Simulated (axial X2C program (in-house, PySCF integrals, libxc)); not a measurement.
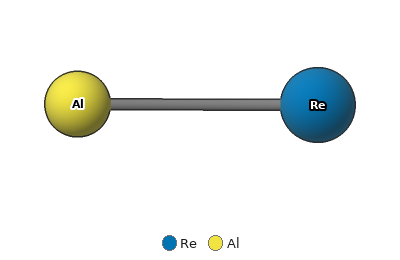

The molecule at the reference distance of 2.531 Å.

# ReAl: relativistic diatomic calculation

ReAl, single determinant with Ω = 3. Computed at this level: BLYP, two-component X2C with atomic mean-field Coulomb and Gaunt terms, Re dyall-cv3z, Al dyall-v3z (cores contracted) (axial X2C program (in-house, PySCF integrals, libxc)).

Key numbers:

- outcome: converged
- bond length rₑ: 2.543 Å
- ωₑ: 282.4 cm⁻¹
- energy at the minimum: −16936.94015 hartree
- depth below the fragments: 1.79 eV
- hardware: 1 thread of Arm Neoverse V1, 24 GiB of memory available, shared host
- wall time: 10 s
- peak memory: 0.72 GiB

Notes:

Caveats: 5 of the 10 points asked for were kept.

The input:
```
{"zs": [75, 13], "q": 0, "bas": ["dyall-cv3z", "dyall-v3z"], "levels": ["PBE0", "HF", "BLYP"], "cc": true, "r0": 2.57, "thr": -2.0, "nmax": 90, "npts": 10, "nst": 2, "ntry": 6}
```

The line is the task of a batch: nuclear charges, charge, bases, the levels to run, a first guess of the distance and further settings. This report covers BLYP with spin-orbit coupling. The log is that of the reference distance 2.531 Å.

The run was one of a batch that the task file lists, launched with:
```bash
python <driver script> task.json out
```

Output:
```
two-component X2C + atomic mean field  BLYP
basis functions 234  fitting functions 1200  grid points 5082
iter        total energy     max residual
   1     -16936.927730116     3.39e-01
   2     -16936.935834190     2.04e-02
   3     -16936.938612152     4.99e-02
   4     -16936.939422046     4.33e-02
   5     -16936.939928481     1.35e-02
   6     -16936.940082647     3.67e-03
   7     -16936.940107568     4.93e-03
   8     -16936.940123108     1.24e-03
   9     -16936.940125197     8.94e-04
  10     -16936.940126154     4.34e-04
  11     -16936.940126305     9.16e-05
  12     -16936.940126317     1.67e-05
  13     -16936.940126318     5.24e-06
converged
one-electron -23627.35126112  Coulomb 6857.61442293  exact exchange 0.00000000  xc functional -356.33581485  nuclear repulsion 203.85135545  atomic mean-field constant -14.71882873
```

The points of the curve:

```
R (Å)    E (hartree)  dipole (D; origin at the first atom, positive when the second is positive)  highest filled (eV)  lowest empty (eV)
2.379  −16936.935924                                                                       −0.07                −4.31              −4.13
2.455  −16936.939059                                                                        0.03                −4.17              −3.99
2.531  −16936.940126                                                                        0.16                −4.04              −3.86
2.620  −16936.939473                                                                        0.32                −3.90              −3.72
2.708  −16936.937320                                                                        0.50                −3.78              −3.60
```

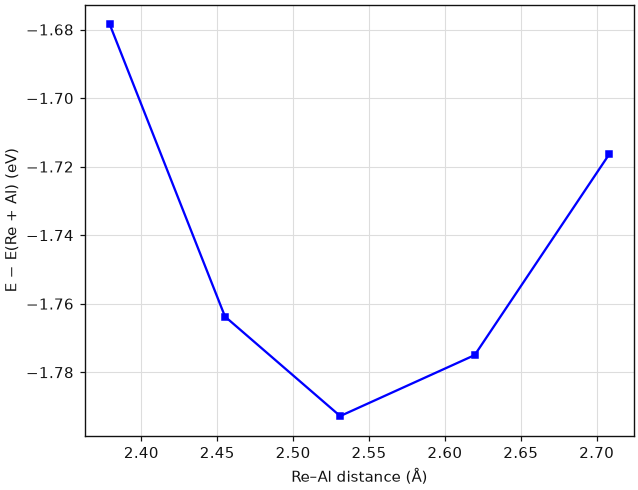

Energy at 5 bond lengths, for one set of occupations held fixed; the line joins the points. A polynomial of degree 3 through 5 points gives rₑ = 2.543 Å, ωₑ = 282.4 cm⁻¹ and Bₑ = 0.1106 cm⁻¹. The minimum lies 1.79 eV below Re + Al, each computed as one determinant at the same level.

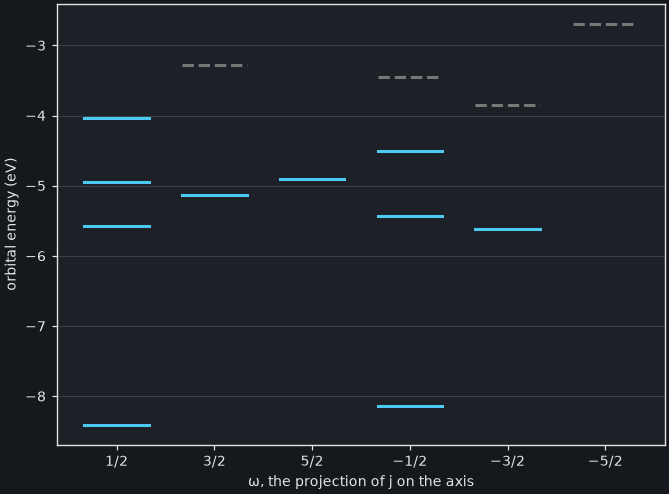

Orbital energies near the frontier at 2.53 Å, filled (solid) and empty (dashed). The highest filled spinor (1/2; 73 % Re d, 22 % Al p) lies at −4.04 eV, the lowest empty one (−3/2; 70 % Re d, 25 % Al p) at −3.86 eV.
